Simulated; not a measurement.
# Sn8Se8 sheet: levels of theory

The task, for Sn8Se8 sheet: compare levels of theory; the runs are relaxing the atoms and single point.

Computed with an electronic-structure code (DFT PBE+D3(BJ), scalar-relativistic, plane waves, PAW, and further levels as typed in the inputs, unless a step's input says otherwise).

1 further run of the same task is left out (it didn't finish).

## Step 1: The starting structure

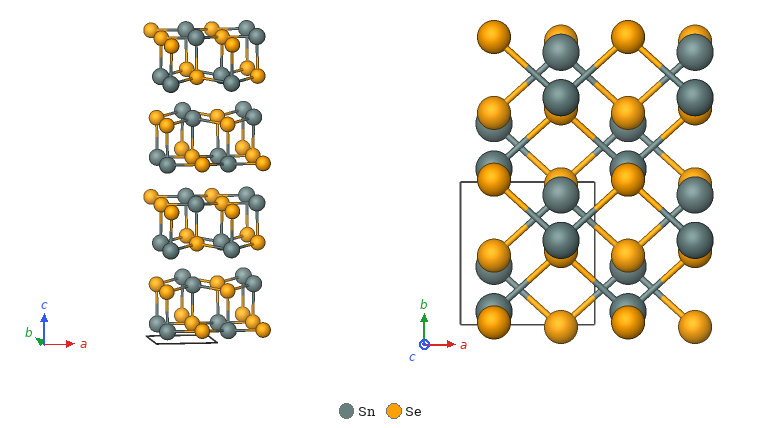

Start, viewed from the side (left, normal up) and from above (right); tin teal, selenium orange. 2×2×1 cells are drawn.

Coordinates:

```xyz
16
Lattice="4.1900 0.0000 0.0000 0.0000 4.4600 0.0000 0.0000 0.0000 38.0307" Properties=species:S:1:pos:R:3 pbc="T T T"
Sn    1.0475    1.8241    9.0000
Se    3.1425    4.3886    9.2284
Se    1.0475    2.1586   11.6723
Sn    3.1425    4.0541   11.9007
Sn    1.0475    0.4059   14.7100
Se    3.1425    2.3014   14.9384
Se    1.0475    0.0714   17.3823
Sn    3.1425    2.6359   17.6107
Sn    1.0475    1.8241   20.4200
Se    3.1425    4.3886   20.6484
Se    1.0475    2.1586   23.0923
Sn    3.1425    4.0541   23.3207
Sn    1.0475    0.4059   26.1300
Se    3.1425    2.3014   26.3584
Se    1.0475    0.0714   28.8023
Sn    3.1425    2.6359   29.0307
```

## Step 2: Relaxing the atoms: Sn8Se8 sheet, no spin

input.yaml reads:

```yaml
crystal:
  lattice:
    - [4.19, 0.0, 0.0]
    - [0.0, 4.46, 0.0]
    - [0.0, 0.0, 38.03068]
  atoms:
    - { symbol: Sn, position: [0.25, 0.409, 0.2366510407] }
    - { symbol: Se, position: [0.75, 0.984, 0.2426567182] }
    - { symbol: Se, position: [0.25, 0.484, 0.3069174677] }
    - { symbol: Sn, position: [0.75, 0.909, 0.3129231452] }
    - { symbol: Sn, position: [0.25, 0.091, 0.3867929787] }
    - { symbol: Se, position: [0.75, 0.516, 0.3927986562] }
    - { symbol: Se, position: [0.25, 0.016, 0.4570594057] }
    - { symbol: Sn, position: [0.75, 0.591, 0.4630650832] }
    - { symbol: Sn, position: [0.25, 0.409, 0.5369349168] }
    - { symbol: Se, position: [0.75, 0.984, 0.5429405943] }
    - { symbol: Se, position: [0.25, 0.484, 0.6072013438] }
    - { symbol: Sn, position: [0.75, 0.909, 0.6132070213] }
    - { symbol: Sn, position: [0.25, 0.091, 0.6870768548] }
    - { symbol: Se, position: [0.75, 0.516, 0.6930825323] }
    - { symbol: Se, position: [0.25, 0.016, 0.7573432818] }
    - { symbol: Sn, position: [0.75, 0.591, 0.7633489593] }
  periodic: [true, true, false]
scf:
  occupations: { method: gaussian, width: 0.02 }
  n_extra_bands: 6
output:
  forces: true
  stress: false
  write_density: true
  write_potential: true
  elf: true
  volumetric_format: npy
kpoints:
  mp_grid: { grid: [10, 10, 1] }
hamiltonian:
  xc: pbe
  dispersion: d3bj
relax:
  f_tol: 0.006
  max_steps: 100
```

Started as:

```
dft run input.yaml --threads 4 --pin off --max-ram 16384MiB --backend cpu --events-out ev --progress --plain --runs-dir out
```

Output, cut to the lines that bear on the results:

```text
Warning: crystal.periodic: the lattice vector that does not repeat stood 0.000° off the slab's normal, 38.031 Å along it as the deck builds it. The run solves the slab on a vector along the normal, 63.861 Å long, with every atom where it was (on the deck's vector they left 18.00 Å outside [...]
Warning: RAYON_NUM_THREADS=4 ignored (pool sized by the plan → 4); use --threads N
[...]
scf.n_extra_bands = 6 over 120 filled bands (N_el = 240.0): the run solves 126 bands
[...]
Pseudopotentials: kind: paw
Pseudopotential: Sn, paw, valence charge 14, recommended cutoff 420 eV (normal), Sn.paw
Pseudopotential: Se, paw, valence charge 16, recommended cutoff 420 eV (normal), Se.paw
Functional definition: PBE
[...]
Crystal: 16 atoms, lattice volume = 1193.403 Å³
Basis set: ecut = 420 eV, 23309 PW (Γ), exchange–correlation on 60×60×864 points (8 copies of the dense FFT grid, shifted against one another)
Bands: 126, of which v1, the nominal top of the filled ones, is band 120 counted from 1 (119 counted from 0)
Symmetry: 4 space group operations
Space group: P21/m (ITA 11), of the structure as read, at distance tolerance 1.1e-4 Å
k-points: 36 of 100
[...]
SCF iter   1: F=—  HF=-91958.260142 eV  |F-HF|=—  |Δ(HF+E_count)|=         —  Δρ=9.03e-4  dr2=4.83e-2  ethr=1.77e-3  ⟨swp⟩=11.3  Hψ=25295  notcnv=0
[...]
relax step   1: F+E_penalty+E_count = -91958.25034164 eV  Δ(F+E_penalty+E_count) = +0.000e0 eV  max|allowed force component| = 3.217e-1 eV/Å  Δτ_max = 0.0000 Å  (8 SCF iters, dr2 threshold 9.00e-7 eV, accepted)
[...]
  atom   6  Se     0.00000000    -0.00038093    -0.00109984
  atom   7  Se     0.00000000    -0.00011071     0.00008520
  atom   8  Sn     0.00000000    -0.00065690    -0.00001487
[...]
--- Band table (eV; the first three rows and the last of 36) ---
[...]
  ° read free of the cell's end (the report's vacuum.weakly_bound_levels)
--- Relaxed structure (7 steps of the walk, 5 accepted, 0 SCFs on fresh bases) ---
  F+E_penalty+E_count = -91958.31885611 eV   max|allowed force component| = 1.100e-3 eV/Å
  cell:  # Å, volume = 1193.4028 Å³
    - [4.19, 0.0, 0.0]
    - [0.0, 4.46, 0.0]
    - [0.0, 0.0, 63.8613599978853]
  atoms:
    - { symbol: Sn, position: [0.25, 0.40569692933467755, 0.14044347626410913] }
    - { symbol: Se, position: [0.75, 0.982170915300486, 0.1443449251775979] }
    - { symbol: Se, position: [0.25, 0.48246629497683347, 0.1830471769442814] }
    - { symbol: Sn, position: [0.75, 0.9042901779301499, 0.1871851641470939] }
    - { symbol: Sn, position: [0.25, 0.10420792561370729, 0.22933417583851415] }
    - { symbol: Se, position: [0.75, 0.5206286729583979, 0.2339092466050842] }
    - { symbol: Se, position: [0.25, 0.020461236545835707, 0.2722437920461614] }
    - { symbol: Sn, position: [0.75, 0.6037940022632776, 0.2768352362147469] }
    - { symbol: Sn, position: [0.25, 0.39620599773672227, 0.31868418274625443] }
    - { symbol: Se, position: [0.75, 0.9795387634541644, 0.3232756269148399] }
    - { symbol: Se, position: [0.25, 0.4793713270416022, 0.36161017235591714] }
    - { symbol: Sn, position: [0.75, 0.8957920743862928, 0.3661852431224873] }
    - { symbol: Sn, position: [0.25, 0.09570982206985007, 0.4083342548139074] }
    - { symbol: Se, position: [0.75, 0.5175337050231665, 0.41247224201671995] }
    - { symbol: Se, position: [0.25, 0.017829084699514188, 0.45117449378340346] }
    - { symbol: Sn, position: [0.75, 0.5943030706653224, 0.45507594269689217] }
```

Run time: 14 min. Hardware: 4 threads of Arm Neoverse V1, shared host; peak memory 6.2 GiB.

The steps of the relaxation:

```csv
step,energy from step 1 (eV/cell),largest force component (eV/Å)
1,0.0000,0.3217
2,0.0039,0.2837
3,-0.0590,0.0807
4,-0.0677,0.0313
5,-0.0683,0.0134
6,-0.0678,0.0237
7,-0.0685,0.0011
```

Step 1 is the start. Steps 2, 6 were tried and not accepted.

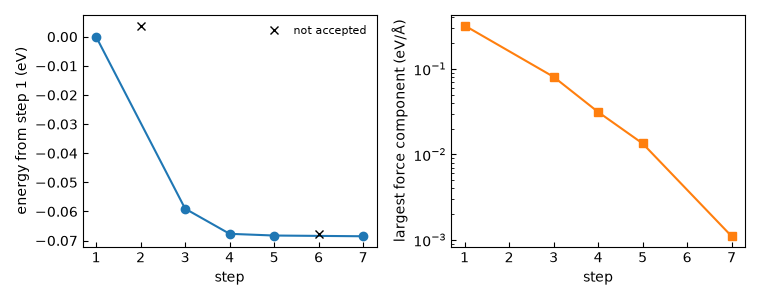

Energy and largest force along the relaxation.

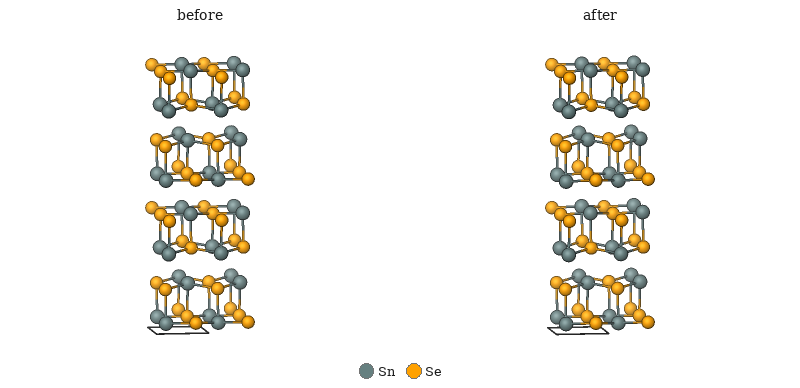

Before and after, at one scale. The change is too small to see at this scale.

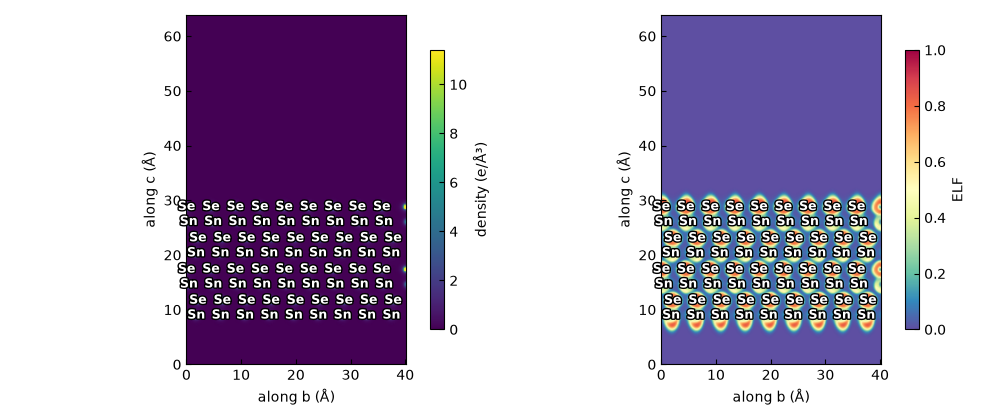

Density (left) and ELF (right) in a lattice plane of the grid's cell (edges 4.46 and 63.86 Å, at 0.250 of the third edge), which holds Sn and Se. Only atoms in the plane are labelled; the density scale stops at 11.41 e/Å³. Both are smooth fields of the valence electrons: close to the nuclei they are not physical.

The highest ELF values outside the cores: 0.85 beside Se, off the lines to its neighbours, 0.9 Å from Se; 0.83 outside the outer layer, 1.8 Å from Sn; 0.81 in the shell around Se, 0.9 Å from Se.

## Step 3: Single point: LDA

It takes the final geometry of step 2.

input.yaml reads:

```yaml
crystal:
  lattice:
    - [4.19, 0.0, 0.0]
    - [0.0, 4.46, 0.0]
    - [0.0, 0.0, 63.8613599979]
  atoms:
    - { symbol: Sn, position: [0.25, 0.4056969293, 0.1404434763] }
    - { symbol: Se, position: [0.75, 0.9821709153, 0.1443449252] }
    - { symbol: Se, position: [0.25, 0.482466295, 0.1830471769] }
    - { symbol: Sn, position: [0.75, 0.9042901779, 0.1871851641] }
    - { symbol: Sn, position: [0.25, 0.1042079256, 0.2293341758] }
    - { symbol: Se, position: [0.75, 0.520628673, 0.2339092466] }
    - { symbol: Se, position: [0.25, 0.0204612365, 0.272243792] }
    - { symbol: Sn, position: [0.75, 0.6037940023, 0.2768352362] }
    - { symbol: Sn, position: [0.25, 0.3962059977, 0.3186841827] }
    - { symbol: Se, position: [0.75, 0.9795387635, 0.3232756269] }
    - { symbol: Se, position: [0.25, 0.479371327, 0.3616101724] }
    - { symbol: Sn, position: [0.75, 0.8957920744, 0.3661852431] }
    - { symbol: Sn, position: [0.25, 0.0957098221, 0.4083342548] }
    - { symbol: Se, position: [0.75, 0.517533705, 0.412472242] }
    - { symbol: Se, position: [0.25, 0.0178290847, 0.4511744938] }
    - { symbol: Sn, position: [0.75, 0.5943030707, 0.4550759427] }
  periodic: [true, true, false]
scf:
  occupations: { method: gaussian, width: 0.01 }
  n_extra_bands: 6
output:
  eigenvalues: true
kpoints:
  mp_grid: { grid: [10, 10, 1] }
hamiltonian:
  xc: lda
```

Started as:

```
dft run input.yaml --threads 4 --pin off --max-ram 16384MiB --backend cpu --events-out ev --progress --plain --runs-dir out
```

Output, cut to the lines that bear on the results:

```text
Warning: RAYON_NUM_THREADS=4 ignored (pool sized by the plan → 4); use --threads N
scf.n_extra_bands = 6 over 120 filled bands (N_el = 240.0): the run solves 126 bands
[...]
Pseudopotentials: kind: paw
Pseudopotential: Sn, paw, valence charge 14, recommended cutoff 420 eV (normal), Sn.paw
Pseudopotential: Se, paw, valence charge 16, recommended cutoff 420 eV (normal), Se.paw
Functional definition: SPW92
[...]
Crystal: 16 atoms, lattice volume = 1193.403 Å³
Basis set: ecut = 420 eV, 23309 PW (Γ)
Bands: 126, of which v1, the nominal top of the filled ones, is band 120 counted from 1 (119 counted from 0)
Symmetry: 4 space group operations
Space group: P21/m (ITA 11), of the structure as read, at distance tolerance 1.1e-4 Å
k-points: 36 of 100
[...]
SCF iter   1: F=—  HF=-90108.500050 eV  |F-HF|=—  |Δ(HF+E_count)|=         —  Δρ=3.22e-3  dr2=1.12e-1  ethr=1.77e-3  ⟨swp⟩=11.6  Hψ=25543  notcnv=0
[...]
SCF iter  10: F=-90108.457301 eV  HF=-90108.457301 eV  |F-HF|=9.27e-9  |Δ(HF+E_count)|=   1.21e-8  Δρ=1.10e-6  dr2=1.76e-8  ethr=4.17e-11  ⟨swp⟩=10.8  Hψ=22090  notcnv=0
[...]
SCF converged after 10 iterations
Free energy (F): -90108.457301 eV
[...]
E sigma→0 (E₀):  -90108.457301 eV
Fermi energy:    -4.281736 eV
[...]
--- Band table (eV; the first three rows and the last of 36) ---
[...]
```

Run time: 2.3 min. Hardware: 4 threads of Arm Neoverse V1, shared host; peak memory 5.9 GiB.

## Step 4: Single point: r2SCAN

It takes the final geometry of step 2.

Edit input.yaml of step 3 so:

```diff
@@ -31,2 +31,2 @@
 hamiltonian:
-  xc: lda
+  xc: r2scan
```

Started as:

```
dft run input.yaml --threads 4 --pin off --max-ram 16384MiB --backend cpu --events-out ev --progress --plain --runs-dir out
```

Output, cut to the lines that bear on the results:

```text
Warning: RAYON_NUM_THREADS=4 ignored (pool sized by the plan → 4); use --threads N
scf.n_extra_bands = 6 over 120 filled bands (N_el = 240.0): the run solves 126 bands
[...]
Pseudopotentials: kind: paw
Pseudopotential: Sn, paw, valence charge 14, recommended cutoff 500 eV (meta_gga), Sn.paw
Pseudopotential: Se, paw, valence charge 16, recommended cutoff 500 eV (meta_gga), Se.paw
Functional definition: r2SCAN
[...]
Crystal: 16 atoms, lattice volume = 1193.403 Å³
Basis set: ecut = 500 eV, 30307 PW (Γ), exchange–correlation on 128×144×1920 points (64 copies of the dense FFT grid, shifted against one another)
Bands: 126, of which v1, the nominal top of the filled ones, is band 120 counted from 1 (119 counted from 0)
Symmetry: 4 space group operations
Space group: P21/m (ITA 11), of the structure as read, at distance tolerance 1.1e-4 Å
k-points: 36 of 100
[...]
SCF iter   1: F=—  HF=-92140.875137 eV  |F-HF|=—  |Δ(HF+E_count)|=         —  Δρ=3.20e-3  dr2=1.96e-1  dr2_τ=2.91e-2  ethr=1.77e-3  ⟨swp⟩=11.6  Hψ=25334  notcnv=0
[...]
SCF iter  10: F=-92140.946095 eV  HF=-92140.946095 eV  |F-HF|=1.83e-8  |Δ(HF+E_count)|=   1.46e-7  Δρ=1.56e-6  dr2=5.38e-8  dr2_τ=2.14e-9  ethr=4.17e-11  ⟨swp⟩=12.4  Hψ=18934  notcnv=0
[...]
SCF converged after 10 iterations
Free energy (F): -92140.946095 eV
[...]
E sigma→0 (E₀):  -92140.946095 eV
Fermi energy:    -4.074476 eV
[...]
--- Band table (eV; the first three rows and the last of 36) ---
[...]
  ° read free of the cell's end (the report's vacuum.weakly_bound_levels)
```

Wall time 4 min (4 threads of Arm Neoverse V1, shared host); peak memory 9.1 GiB.

## Step 5: Results

```
step       level  energy (eV)  gap on the mesh (eV)     time
   2  PBE+D3(BJ)   -91958.319                  0.77   14 min
   3         LDA   -90108.457                  0.71  2.3 min
   4      r2SCAN   -92140.946                  1.05    4 min
```

Totals of different systems or levels have different zeros; only balanced differences at one level mean anything.

The gap on the mesh runs from 0.71 eV with LDA to 1.05 eV with r2SCAN.
